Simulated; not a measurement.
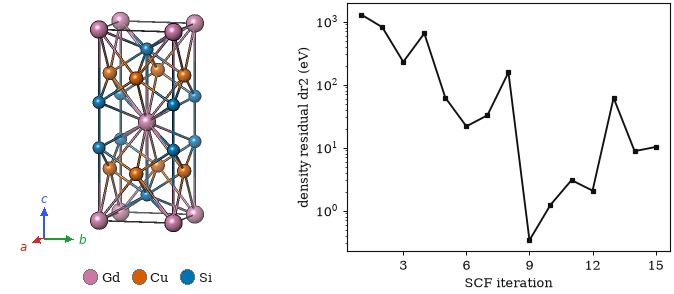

Beside the plot: the structure in its conventional cell.

Figure. SCF iterations of a calculation: density residual dr2. The run: GdCu2Si2 (I4/mmm, 5 atoms in the cell), by DFT PBE, spin-orbit coupling, plane waves, PAW; cutoff 420 eV, 10×10×10 k-mesh, Gaussian smearing of 0.05 eV.

It was still iterating, at step 15, when the time limit ended it. The residual wanders between about 0.3 and 60 over the last 7 steps, with no lasting fall. The program keeps the magnetisation out of the quasi-Newton mixer until iteration 7 and then restarts the mixer with it. The residual starts near 1.3 × 10³ and ends near 10 eV.

The PBE single point with spin-orbit coupling behind this was stopped at its time limit after 5.2 min of wall time on 4 threads of Arm Neoverse V2. Shared host; development build.
